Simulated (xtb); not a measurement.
C3H10AlN: geometry relaxation (part 1 of 3)

C3H10AlN, computed with GFN2-xTB (xtb 6.7.1).

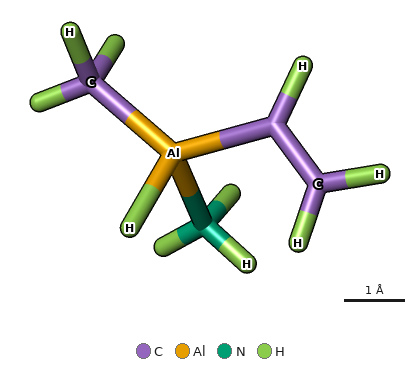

**Figure 1.** The starting structure (stick view, seen at a tilt). Sticks mark near contacts. Bond lengths as drawn: Al–C 1.94 Å, Al–H 1.65 Å, Al–N 2.02 Å, C–C 1.32 Å, C–H 0.99 to 1.25 Å and H–N 0.90 to 1.09 Å.

**The input (mol.xyz)**
```
15
C3H10AlN
C     -1.94042    -0.14180     1.54802
C     -1.21946    -0.87363     0.72159
Al     0.51238    -0.17269     0.19902
C      1.88538    -1.03851    -0.86956
N      0.04124     1.54493    -0.76142
H     -1.59306     0.73422     1.99892
H     -2.99716    -0.44744     1.87314
H     -1.70600    -1.79528     0.34511
H      1.24532     0.65971     1.42088
H      2.76334    -0.61889    -1.03284
H      1.49275    -1.23557    -2.03865
H      2.20666    -2.11020    -0.53104
H     -0.67314     2.06488    -0.28321
H     -0.40260     1.40122    -1.74333
H      0.73561     2.05003    -1.02600
```

**File detailed.inp**
```
$chrg 0
$spin 0
$end
```

Machine: 1 thread of Intel Xeon @ 2.50GHz (Skylake/Cascade Lake), 189 GiB of memory available, shared host.

Run as:
```bash
xtb mol.xyz --input detailed.inp --opt sloppy | tee mol.out
```

**Log**
```
* xtb version 6.7.1
   ID    Z sym.   atoms
    1    6 C      1, 2, 4
    2   13 Al     3
    3    7 N      5
    4    1 H      6-15

           -------------------------------------------------
          |                Calculation Setup                |
           -------------------------------------------------

          program call               : xtb mol.xyz --input detailed.inp --opt sloppy
          coordinate file            : mol.xyz
          omp threads                :                     1

           -------------------------------------------------
          |                 G F N 2 - x T B                 |
           -------------------------------------------------

      * Hamiltonian:
        H0-scaling (s, p, d)           1.850000    2.230000    2.230000
        zeta-weighting                 0.500000
      * Dispersion:
        s8                             2.700000
        a1                             0.520000
        a2                             5.000000
        s9                             5.000000
      * Repulsion:
        kExp                           1.500000    1.000000
        rExp                           1.000000
      * Coulomb:
        alpha                          2.000000
        third order                    shell-resolved
        anisotropic                    true
        a3                             3.000000
        a5                             4.000000
        cn-shift                       1.200000
        cn-exp                         4.000000
        max-rad                        5.000000

          ...................................................
          :                      SETUP                      :
          :.................................................:
          :  # basis functions                  36          :
          :  # atomic orbitals                  35          :
          :  # shells                           21          :
          :  # electrons                        30          :
          :  max. iterations                   250          :
          :  Hamiltonian                  GFN2-xTB          :
          :  restarted?                      false          :
          :  GBSA solvation                  false          :
          :  PC potential                    false          :
          :  electronic temp.          300.0000000     K    :
          :  accuracy                    1.0000000          :
          :  -> integral cutoff          0.2500000E+02      :
          :  -> integral neglect         0.1000000E-07      :
          :  -> SCF convergence          0.1000000E-05 Eh   :
          :  -> wf. convergence          0.1000000E-03 e    :
          :  Broyden damping             0.4000000          :
          :  net charge                          0          :
          :  unpaired electrons                  0          :
          ...................................................

 iter      E             dE          RMSdq      gap      omega  full diag
   1    -15.5074090 -0.155074E+02  0.651E+00    4.35       0.0  T
   2    -15.6234838 -0.116075E+00  0.725E+00    3.84       1.0  T
   3    -15.6487229 -0.252390E-01  0.596E+00    3.97       1.0  T
   4    -15.6073733  0.413495E-01  0.296E+00    3.53       1.0  T
   5    -15.6582129 -0.508396E-01  0.133E+00    3.85       1.0  T
   6    -15.6604229 -0.221000E-02  0.616E-01    3.85       1.0  T
   7    -15.6608178 -0.394859E-03  0.221E-01    3.85       1.0  T
   8    -15.6608542 -0.364592E-04  0.705E-02    3.85       1.0  T
   9    -15.6608550 -0.771091E-06  0.319E-02    3.86       1.0  T
  10    -15.6608559 -0.928242E-06  0.898E-03    3.86       2.9  T
  11    -15.6608559  0.690738E-08  0.443E-03    3.86       5.8  T
  12    -15.6608560 -0.555757E-07  0.163E-03    3.86      15.8  T
  13    -15.6608560 -0.147444E-07  0.535E-04    3.86      48.3  T
  14    -15.6608560 -0.358375E-09  0.126E-04    3.86     205.0  T

   *** convergence criteria satisfied after 14 iterations ***

         #    Occupation            Energy/Eh            Energy/eV
      -------------------------------------------------------------
         1        2.0000           -0.6796761             -18.4949
       ...           ...                  ...                  ...
         9        2.0000           -0.4328539             -11.7786
        10        2.0000           -0.4250515             -11.5662
        11        2.0000           -0.4239912             -11.5374
        12        2.0000           -0.4041684             -10.9980
        13        2.0000           -0.3859113             -10.5012
        14        2.0000           -0.3459864              -9.4148
        15        2.0000           -0.3415883              -9.2951 (HOMO)
        16                         -0.1998277              -5.4376 (LUMO)
        17                         -0.0967364              -2.6323
        18                         -0.0717557              -1.9526
        19                         -0.0571208              -1.5543
        20                         -0.0446122              -1.2140
       ...                                ...                  ...
        35                          1.0248249              27.8869
      -------------------------------------------------------------
                  HL-Gap            0.1417605 Eh            3.8575 eV
             Fermi-level           -0.2707080 Eh           -7.3663 eV

 SCC (total)                   0 d,  0 h,  0 min,  0.046 sec
 SCC setup                      ...        0 min,  0.000 sec (  0.482%)
 Dispersion                     ...        0 min,  0.000 sec (  0.328%)
 classical contributions        ...        0 min,  0.000 sec (  0.105%)
 integral evaluation            ...        0 min,  0.005 sec ( 12.003%)
 iterations                     ...        0 min,  0.027 sec ( 58.959%)
 molecular gradient             ...        0 min,  0.013 sec ( 27.536%)
 printout                       ...        0 min,  0.000 sec (  0.515%)

         :::::::::::::::::::::::::::::::::::::::::::::::::::::
         ::                     SUMMARY                     ::
         :::::::::::::::::::::::::::::::::::::::::::::::::::::
         :: total energy             -15.396675409237 Eh    ::
         :: gradient norm              0.275567060308 Eh/a0 ::
         :: HOMO-LUMO gap              3.857500297036 eV    ::
         ::.................................................::
         :: SCC energy               -15.660823443003 Eh    ::
         :: -> isotropic ES            0.049352566369 Eh    ::
         :: -> anisotropic ES          0.016719349263 Eh    ::
         :: -> anisotropic XC          0.008766357097 Eh    ::
         :: -> dispersion             -0.008354747966 Eh    ::
         :: repulsion energy           0.264148033766 Eh    ::
         :: add. restraining           0.000000000000 Eh    ::
         :: total charge              -0.000000000000 e     ::
         :::::::::::::::::::::::::::::::::::::::::::::::::::::

      -----------------------------------------------------------
     |                   =====================                   |
     |                        A N C O P T                        |
     |                   =====================                   |
     |               Approximate Normal Coordinate               |
     |                Rational Function Optimizer                |
      -----------------------------------------------------------
      -----------------------------------------------------------
     |                   =====================                   |
     |                        A N C O P T                        |
     |                   =====================                   |
     |               Approximate Normal Coordinate               |
     |                Rational Function Optimizer                |
      -----------------------------------------------------------

          ...................................................
          :                      SETUP                      :
          :.................................................:
          :   optimization level            sloppy          :
          :   max. optcycles                   200          :
          :   ANC micro-cycles                  20          :
          :   degrees of freedom                39          :
          :.................................................:
          :   RF solver                   davidson          :
          :   write xtbopt.log                true          :
          :   linear?                        false          :
          :   energy convergence         0.1000000E-03 Eh   :
          :   grad. convergence          0.6000000E-02 Eh/α :
          :   maxmium RF displ.          1.0000000          :
          :   Hlow (freq-cutoff)         0.1000000E-01      :
          :   Hmax (freq-cutoff)         5.0000000          :
          :   S6 in model hess.         20.0000000          :
          ...................................................

generating ANC from exact Hessian ...
Using Lindh-Hessian (1995)
 Shifting diagonal of input Hessian by    9.0411252307328605E-003
 Lowest  eigenvalues of input Hessian
    0.000000    0.000000    0.000000    0.000000    0.000000    0.000000
    0.010000    0.010532    0.010678    0.011438    0.011725    0.012288
    0.013194    0.014655    0.017217    0.024089    0.028364    0.035798
 Highest eigenvalues
    1.018960    1.267665    1.279288    1.320257    1.711098    1.827157

........................................................................
.............................. CYCLE    1 ..............................
........................................................................

 iter      E             dE          RMSdq      gap      omega  full diag
   1    -15.6608560 -0.156609E+02  0.441E-05    3.86       0.0  T
   2    -15.6608560 -0.607514E-12  0.179E-05    3.86    1442.9  T
   3    -15.6608560  0.307310E-12  0.226E-05    3.86    1142.8  T
     SCC iter.                  ...        0 min,  0.007 sec
     gradient                   ...        0 min,  0.015 sec
 * total energy  :   -15.3966754 Eh     change       -0.2367528E-10 Eh
   gradient norm :     0.2755671 Eh/α   predicted     0.0000000E+00 (-100.00%)
   displ. norm   :     0.3107854 α      lambda       -0.6665873E-01
   maximum displ.:     0.1042363 α      in ANC's #29, #38, #16, ...

........................................................................
.............................. CYCLE    2 ..............................
........................................................................

 iter      E             dE          RMSdq      gap      omega  full diag
   1    -15.6624107 -0.156624E+02  0.668E-01    3.86       0.0  T
   2    -15.6629672 -0.556473E-03  0.448E-01    3.87       1.0  T
   3    -15.6630302 -0.629713E-04  0.272E-01    3.88       1.0  T
   4    -15.6630004  0.298009E-04  0.158E-01    3.88       1.0  T
   5    -15.6630460 -0.455962E-04  0.464E-02    3.88       1.0  T
   6    -15.6630440  0.199335E-05  0.277E-02    3.89       1.0  T
   7    -15.6630500 -0.600608E-05  0.976E-03    3.88       2.6  T
   8    -15.6630501 -0.115456E-06  0.430E-03    3.88       6.0  T
   9    -15.6630501 -0.139960E-07  0.180E-03    3.88      14.3  T
  10    -15.6630501 -0.921714E-09  0.125E-03    3.88      20.6  T
  11    -15.6630501 -0.108543E-08  0.222E-04    3.88     116.3  T
  12    -15.6630501 -0.443272E-10  0.314E-05    3.88     822.8  T
     SCC iter.                  ...        0 min,  0.019 sec
     gradient                   ...        0 min,  0.012 sec
 * total energy  :   -15.4387404 Eh     change       -0.4206498E-01 Eh
   gradient norm :     0.0832025 Eh/α   predicted    -0.3654856E-01 ( -13.11%)
   displ. norm   :     0.2330455 α      lambda       -0.1396433E-01
   maximum displ.:     0.0787490 α      in ANC's #30, #26, #9, ...

........................................................................
.............................. CYCLE    3 ..............................
........................................................................
```

Timing: the xtb run behind this (15 atoms in its input) needed 0.5 s (wall time) on one thread of Intel Xeon at 2.5 GHz (Skylake/Cascade Lake). The machine was shared with other jobs.
